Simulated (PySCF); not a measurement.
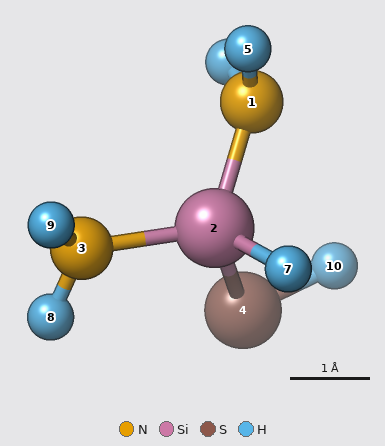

*The input geometry (ball-and-stick view, seen at a tilt; atoms are numbered from 1 in the order of the input).*

Bond lengths as drawn: H–N 1.00 to 1.03 Å, H–S 1.30 Å, H–Si 1.46 Å, N–Si 1.69 to 1.73 Å and S–Si 2.19 Å.

# Run report: SiN2H6S, geometry relaxation

SiN2H6S, SMILES N[SiH](N)S, computed with PBE0-D3(BJ)/def2-SVP geometry optimisation, gas phase (PySCF 2.14.0).

It belongs to a series of runs on one base structure; here: H on Si replaced by SH.

Input
```
{"job": {"xc": "PBE0", "basis": "def2-SVP", "d3": "d3bj", "grid": 1, "shake": 0.01, "kind": "geom"}, "charge": 0, "multiplicity": 1}
N     -0.218030     1.474120    -0.146340
Si     0.077150    -0.105810     0.382610
N     -0.977670    -1.324240    -0.244190
S      2.029970    -0.651560    -0.435710
H     -1.076530     1.953700     0.157550
H     -0.065260     1.740430    -1.116650
H      0.203430    -0.007270     1.837160
H     -0.581670    -2.245700    -0.383850
H     -1.919620    -1.352430     0.081740
H      2.578670     0.497820    -0.153380
```

The first line tells a small driver script what to run in PySCF; the rest is the geometry in Å.

Launched with:
```bash
OMP_NUM_THREADS=1 python <driver script> task.json out
```

Output
```
step   0  E = -800.19406331  max force = 0.029436
step   1  E = -800.19954843  max force = 0.007949
step   2  E = -800.19998007  max force = 0.001354
step   3  E = -800.20025291  max force = 0.003067
step   4  E = -800.20061146  max force = 0.005069
step   5  E = -800.20107611  max force = 0.004226
step   6  E = -800.20158810  max force = 0.003834
step   7  E = -800.20196126  max force = 0.003013
step   8  E = -800.20247334  max force = 0.003251
step   9  E = -800.20329829  max force = 0.004583
step  10  E = -800.20377161  max force = 0.002868
step  11  E = -800.20402765  max force = 0.001957
step  12  E = -800.20412615  max force = 0.001638
step  13  E = -800.20411573  max force = 0.000886
step  14  E = -800.20414828  max force = 0.000226
step  15  E = -800.20415355  max force = 0.000171
optimisation converged
```

Trajectory as extended XYZ (Å, eV, eV/Å), 16 frames, from step=0 to step=15
```
10
Properties=species:S:1:pos:R:3:forces:R:3 step=0 energy=-21774.38955
N    -0.2180    1.4741   -0.1463   -0.9933   1.5136  -0.3114
Si    0.0771   -0.1058    0.3826    0.9857  -0.7112  -0.6714
N    -0.9777   -1.3242   -0.2442    0.9618   0.2204  -0.1135
S     2.0300   -0.6516   -0.4357   -0.9341  -1.2486  -0.2411
H    -1.0765    1.9537    0.1575    0.5421  -0.2209   0.0977
H    -0.0653    1.7404   -1.1166    0.1062  -0.3026   0.0256
H     0.2034   -0.0073    1.8372   -0.2347  -0.0744   0.5990
H    -0.5817   -2.2457   -0.3839   -0.1572  -0.1670  -0.0011
H    -1.9196   -1.3524    0.0817   -0.7872  -0.2058   0.2397
H     2.5787    0.4978   -0.1534    0.5107   1.1966   0.3767
10
Properties=species:S:1:pos:R:3:forces:R:3 step=1 energy=-21774.53881
N    -0.2296    1.5145   -0.1850    0.1019  -0.2006  -0.2186
Si    0.1277   -0.0896    0.3313   -0.0235  -0.1548   0.0896
N    -0.9569   -1.3356   -0.1806   -0.1644   0.0468  -0.0445
S     1.9870   -0.7059   -0.5611    0.1072   0.4087   0.1243
H    -0.9108    2.0705    0.3128   -0.0583   0.1264   0.1173
H    -0.2627    1.6933   -1.1849   -0.0604   0.0244   0.0583
H     0.2200    0.0001    1.8199    0.0223   0.1048   0.0240
H    -0.6008   -2.2716   -0.3342    0.0130  -0.0449  -0.0284
H    -1.9053   -1.3714    0.1861    0.1567   0.0268  -0.0351
H     2.5829    0.4748   -0.2265   -0.0945  -0.3376  -0.0869
10
Properties=species:S:1:pos:R:3:forces:R:3 step=2 energy=-21774.55055
N    -0.2379    1.5052   -0.1900   -0.0562  -0.0455  -0.0649
Si    0.1279   -0.0933    0.3350   -0.0063  -0.0352   0.0542
N    -0.9566   -1.3355   -0.1872    0.0454   0.0044  -0.0485
S     1.9908   -0.6973   -0.5552    0.0069   0.0526   0.0204
H    -0.9014    2.0747    0.3245    0.0696   0.0156   0.0268
H    -0.2948    1.6823   -1.1880   -0.0496   0.0174   0.0088
H     0.2270    0.0240    1.8229   -0.0060   0.0328  -0.0048
H    -0.6039   -2.2729   -0.3477   -0.0043   0.0010  -0.0087
H    -1.9016   -1.3679    0.1792    0.0044   0.0124   0.0111
H     2.6018    0.4597   -0.2157   -0.0040  -0.0555   0.0055
10
Properties=species:S:1:pos:R:3:forces:R:3 step=3 energy=-21774.55797
N    -0.2549    1.4984   -0.2004   -0.1051  -0.0055  -0.0063
Si    0.1283   -0.0929    0.3334    0.0214   0.0807  -0.0015
N    -0.9495   -1.3359   -0.1962    0.0985  -0.0217  -0.0267
S     1.9937   -0.6958   -0.5500   -0.0482  -0.1577  -0.0464
H    -0.8781    2.0871    0.3429    0.0917  -0.0128   0.0120
H    -0.3563    1.6737   -1.1946   -0.0288   0.0005  -0.0074
H     0.2335    0.0505    1.8190   -0.0208  -0.0145  -0.0081
H    -0.5977   -2.2732   -0.3615   -0.0078   0.0174   0.0077
H    -1.8927   -1.3670    0.1715   -0.0602  -0.0023   0.0147
H     2.6252    0.4340   -0.1862    0.0592   0.1160   0.0622
10
Properties=species:S:1:pos:R:3:forces:R:3 step=4 energy=-21774.56773
N    -0.2906    1.4900   -0.2202   -0.1493   0.0205   0.0514
Si    0.1299   -0.0876    0.3233    0.0432   0.1721  -0.0527
N    -0.9341   -1.3380   -0.2110    0.0957  -0.0284   0.0064
S     2.0004   -0.6984   -0.5438   -0.0693  -0.2607  -0.0894
H    -0.8259    2.1153    0.3739    0.1025  -0.0415  -0.0110
H    -0.4768    1.6614   -1.2021   -0.0001  -0.0132  -0.0206
H     0.2417    0.0908    1.8048   -0.0162  -0.0588  -0.0021
H    -0.5799   -2.2742   -0.3772   -0.0025   0.0243   0.0259
H    -1.8776   -1.3690    0.1550   -0.0904  -0.0115  -0.0045
H     2.6642    0.3888   -0.1249    0.0864   0.1970   0.0966
10
Properties=species:S:1:pos:R:3:forces:R:3 step=5 energy=-21774.58038
N    -0.3529    1.4779   -0.2463   -0.1795   0.0132   0.0733
Si    0.1334   -0.0753    0.3036    0.0433   0.1776  -0.0685
N    -0.9096   -1.3400   -0.2316    0.0391  -0.0067   0.0365
S     2.0127   -0.7028   -0.5372   -0.0365  -0.2173  -0.0892
H    -0.7293    2.1617    0.4006    0.0767  -0.0338  -0.0205
H    -0.6652    1.6417   -1.1961    0.0402  -0.0229  -0.0296
H     0.2573    0.1389    1.7797    0.0197  -0.0844   0.0051
H    -0.5474   -2.2743   -0.3890    0.0077   0.0212   0.0410
H    -1.8589   -1.3721    0.1203   -0.0771  -0.0087  -0.0406
H     2.7113    0.3233   -0.0262    0.0665   0.1617   0.0924
10
Properties=species:S:1:pos:R:3:forces:R:3 step=6 energy=-21774.59431
N    -0.4457    1.4581   -0.2644   -0.1972  -0.0062   0.0761
Si    0.1404   -0.0570    0.2802    0.0257   0.0835  -0.0432
N    -0.8803   -1.3361   -0.2554   -0.0412   0.0184   0.0514
S     2.0329   -0.6987   -0.5327    0.0211  -0.0590  -0.0500
H    -0.5955    2.2204    0.3834    0.0377   0.0201  -0.0089
H    -0.9022    1.6052   -1.1558    0.0903  -0.0318  -0.0565
H     0.2961    0.1786    1.7505    0.0678  -0.0789   0.0039
H    -0.5060   -2.2679   -0.3931    0.0132   0.0030   0.0461
H    -1.8429   -1.3677    0.0611   -0.0282   0.0042  -0.0678
H     2.7546    0.2440    0.1040    0.0108   0.0467   0.0489
10
Properties=species:S:1:pos:R:3:forces:R:3 step=7 energy=-21774.60446
N    -0.5579    1.4324   -0.2547   -0.1549   0.0108   0.0998
Si    0.1511   -0.0343    0.2625    0.0146  -0.0834  -0.0073
N    -0.8536   -1.3205   -0.2766   -0.1049  -0.0040   0.0607
S     2.0580   -0.6696   -0.5405    0.0591   0.1391   0.0100
H    -0.4637    2.2782    0.2885   -0.0043   0.0971   0.0130
H    -1.1365    1.5456   -1.0763    0.1343  -0.0430  -0.1128
H     0.3717    0.1937    1.7261    0.0705  -0.0347  -0.0070
H    -0.4684   -2.2503   -0.3900    0.0070  -0.0184   0.0379
H    -1.8332   -1.3487   -0.0139    0.0354   0.0171  -0.0598
H     2.7840    0.1524    0.2526   -0.0568  -0.0805  -0.0345
10
Properties=species:S:1:pos:R:3:forces:R:3 step=8 energy=-21774.61840
N    -0.5593    1.4330   -0.2497   -0.1348  -0.0409   0.1330
Si    0.1500   -0.0364    0.2646   -0.0080  -0.1051  -0.0187
N    -0.8610   -1.3207   -0.2704   -0.0529  -0.0056   0.0267
S     2.0592   -0.6523   -0.5516    0.0590   0.1672   0.0575
H    -0.4864    2.2807    0.2952    0.0038   0.0624  -0.0233
H    -1.0847    1.5432   -1.1074    0.1195  -0.0057  -0.0598
H     0.3859    0.1598    1.7298    0.0265   0.0433  -0.0129
H    -0.4764   -2.2526   -0.3673   -0.0002  -0.0323   0.0216
H    -1.8457   -1.3439   -0.0265    0.0596   0.0418  -0.0433
H     2.7698    0.1682    0.2611   -0.0725  -0.1250  -0.0808
10
Properties=species:S:1:pos:R:3:forces:R:3 step=9 energy=-21774.64084
N    -0.6413    1.4155   -0.2071   -0.1231  -0.0230   0.0771
Si    0.1496   -0.0251    0.2654    0.0542  -0.2357   0.0044
N    -0.8531   -1.3139   -0.2712    0.0383  -0.0536  -0.0104
S     2.0684   -0.5693   -0.5923    0.0056   0.1876   0.1350
H    -0.4705    2.3078    0.2346    0.0350   0.0573   0.0076
H    -1.0829    1.4981   -1.1139    0.0623   0.0448  -0.0705
H     0.4511    0.1224    1.7228   -0.0514   0.1218   0.0122
H    -0.4685   -2.2500   -0.3130   -0.0254  -0.0263  -0.0233
H    -1.8540   -1.3195   -0.1091    0.0577   0.0631   0.0197
H     2.7527    0.1130    0.3615   -0.0531  -0.1360  -0.1518
10
Properties=species:S:1:pos:R:3:forces:R:3 step=10 energy=-21774.65372
N    -0.6723    1.4079   -0.1855   -0.1435  -0.0387  -0.0819
Si    0.1364   -0.0317    0.2728    0.0910  -0.1475   0.0487
N    -0.8531   -1.3297   -0.2636    0.1000  -0.0377  -0.0215
S     2.0535   -0.5117   -0.6239   -0.0584   0.0587   0.0767
H    -0.4938    2.3026    0.2514    0.0719  -0.0051   0.0391
H    -0.9615    1.5093   -1.1519   -0.0095   0.0751  -0.0190
H     0.4385    0.1139    1.7299   -0.0420   0.0806   0.0229
H    -0.4771   -2.2706   -0.2734   -0.0297   0.0040  -0.0416
H    -1.8585   -1.3172   -0.1422    0.0022   0.0521   0.0382
H     2.7393    0.1064    0.3641    0.0179  -0.0416  -0.0615
10
Properties=species:S:1:pos:R:3:forces:R:3 step=11 energy=-21774.66069
N    -0.6925    1.4003   -0.1797   -0.1006  -0.0078  -0.0963
Si    0.1323   -0.0345    0.2781    0.0747  -0.0329   0.0377
N    -0.8469   -1.3357   -0.2640    0.0540  -0.0290  -0.0062
S     2.0470   -0.4932   -0.6282   -0.0438  -0.0058   0.0124
H    -0.4839    2.2915    0.2534    0.0487  -0.0181   0.0416
H    -0.9515    1.5170   -1.1541   -0.0057   0.0346   0.0136
H     0.4239    0.1304    1.7365   -0.0222   0.0308   0.0019
H    -0.4775   -2.2787   -0.2801   -0.0184   0.0035  -0.0298
H    -1.8524   -1.3136   -0.1443   -0.0079   0.0216   0.0257
H     2.7529    0.0956    0.3600    0.0212   0.0029  -0.0005
10
Properties=species:S:1:pos:R:3:forces:R:3 step=12 energy=-21774.66337
N    -0.6922    1.3971   -0.1865   -0.0399  -0.0327   0.0034
Si    0.1311   -0.0401    0.2797   -0.0006   0.0842  -0.0174
N    -0.8436   -1.3436   -0.2631    0.0070  -0.0027   0.0122
S     2.0422   -0.4998   -0.6242   -0.0018  -0.0485  -0.0359
H    -0.4811    2.2747    0.2748    0.0083  -0.0268  -0.0140
H    -0.9436    1.5387   -1.1596    0.0188   0.0133   0.0267
H     0.4007    0.1504    1.7396    0.0106  -0.0107  -0.0050
H    -0.4813   -2.2884   -0.2992    0.0000   0.0061  -0.0038
H    -1.8466   -1.3148   -0.1236   -0.0125  -0.0068  -0.0031
H     2.7658    0.1047    0.3398    0.0102   0.0246   0.0369
10
Properties=species:S:1:pos:R:3:forces:R:3 step=13 energy=-21774.66309
N    -0.7224    1.3901   -0.1741    0.0225   0.0456  -0.0101
Si    0.1307   -0.0338    0.2790    0.0050  -0.0178  -0.0026
N    -0.8382   -1.3408   -0.2645   -0.0119  -0.0016   0.0178
S     2.0436   -0.4803   -0.6293    0.0084  -0.0108  -0.0127
H    -0.4617    2.2706    0.2552   -0.0078   0.0136   0.0381
H    -0.9623    1.5295   -1.1499   -0.0141  -0.0180  -0.0312
H     0.4134    0.1546    1.7366    0.0020  -0.0091  -0.0023
H    -0.4753   -2.2851   -0.3009    0.0032  -0.0008  -0.0057
H    -1.8427   -1.3112   -0.1348   -0.0016  -0.0124   0.0019
H     2.7663    0.0853    0.3605   -0.0057   0.0113   0.0070
10
Properties=species:S:1:pos:R:3:forces:R:3 step=14 energy=-21774.66397
N    -0.7090    1.3942   -0.1797   -0.0036   0.0045  -0.0065
Si    0.1312   -0.0359    0.2771   -0.0005   0.0036  -0.0059
N    -0.8410   -1.3424   -0.2631   -0.0022   0.0027   0.0116
S     2.0439   -0.4907   -0.6282    0.0023  -0.0099  -0.0063
H    -0.4714    2.2729    0.2664   -0.0005  -0.0053   0.0085
H    -0.9541    1.5356   -1.1542    0.0009   0.0015  -0.0004
H     0.4112    0.1510    1.7354    0.0025  -0.0017  -0.0004
H    -0.4768   -2.2863   -0.3000    0.0025   0.0023  -0.0056
H    -1.8449   -1.3154   -0.1285   -0.0014  -0.0047   0.0008
H     2.7622    0.0959    0.3526   -0.0002   0.0070   0.0043
10
Properties=species:S:1:pos:R:3:forces:R:3 step=15 energy=-21774.66412
N    -0.7061    1.3948   -0.1814   -0.0044  -0.0088  -0.0001
Si    0.1309   -0.0371    0.2759   -0.0031   0.0063  -0.0043
N    -0.8420   -1.3442   -0.2616   -0.0022   0.0029   0.0080
S     2.0432   -0.4943   -0.6290    0.0016  -0.0064  -0.0028
H    -0.4759    2.2703    0.2745    0.0010  -0.0006   0.0016
H    -0.9464    1.5416   -1.1562    0.0006   0.0050   0.0016
H     0.4099    0.1509    1.7342    0.0033  -0.0009   0.0001
H    -0.4768   -2.2876   -0.3014    0.0029   0.0014  -0.0035
H    -1.8454   -1.3186   -0.1237    0.0001  -0.0027  -0.0018
H     2.7600    0.1033    0.3464    0.0002   0.0039   0.0012
```

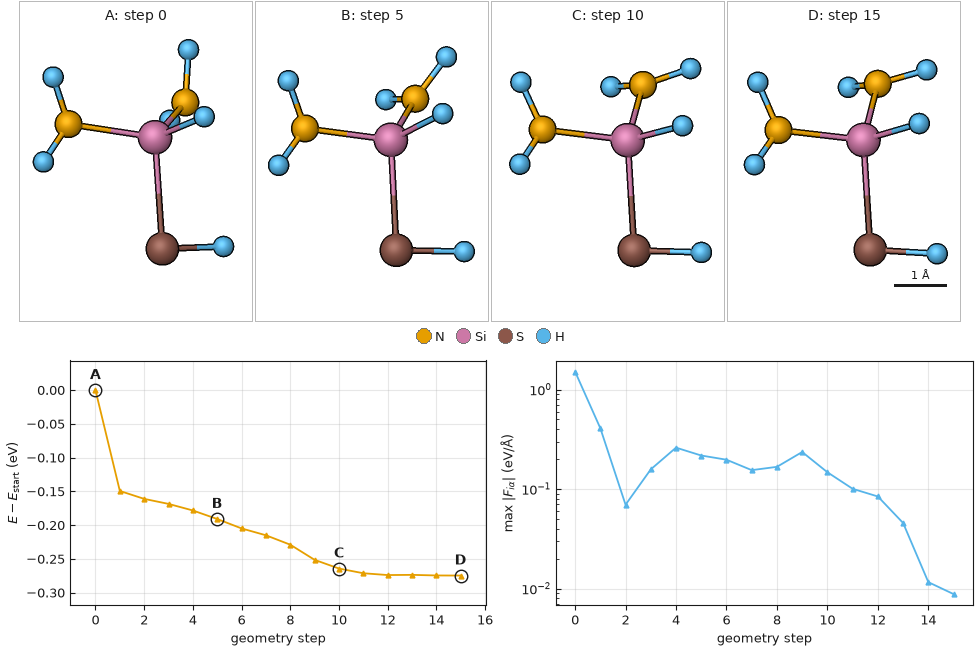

*Frames of the relaxation (ball-and-stick view, seen at a tilt) above the curves, on which the letters mark them (steps are counted from 0).*

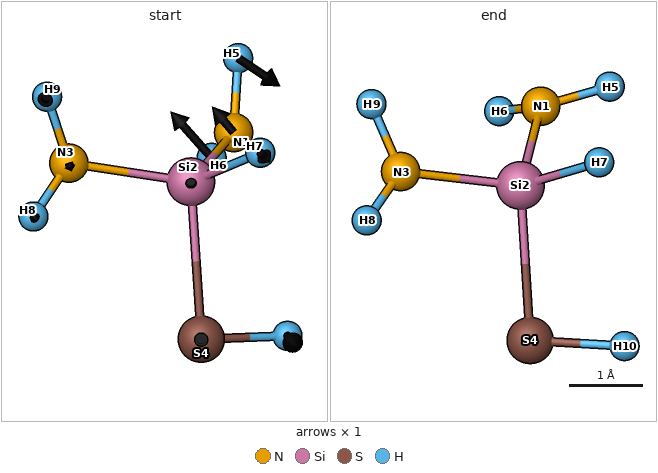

*Before (left) and after (right) the relaxation, at one scale (ball-and-stick view, seen at a tilt). The black arrows give the displacements, at true length.*

The energy falls by 0.275 eV in 15 geometry steps. Largest force component: 1.5 eV/Å at the start, 0.0088 eV/Å at the end. The atom that moves furthest after the best rigid fit is H6 (0.86 Å). By element the largest moves are H 0.86 Å, N 0.47 Å, S 0.20 Å, Si 0.13 Å. Among the contacts that change: S4–H10 1.305 → 1.350 Å, Si2–H7 1.463 → 1.497 Å, N1–Si2 1.692 → 1.720 Å, Si2–S4 2.187 → 2.164 Å. Among the angles that change: N1–Si2–S4 105.8° → 119.6°, N1–Si2–N3 116.0° → 106.0°, H5–N1–H6 106.5° → 111.2°. (Atoms are counted from 1 in the order of the input.)

Summary

| quantity | value |
| --- | --- |
| outcome | converged |
| total energy | −800.204154 hartree |
| dipole moment | 1.62 D |
| point group | C1 |
| hardware | 1 CPU thread, shared host |
| wall time | 42 s |
| peak memory | 0.39 GiB |

Hardware used: one thread of Arm Neoverse V1. The machine was shared with other jobs.
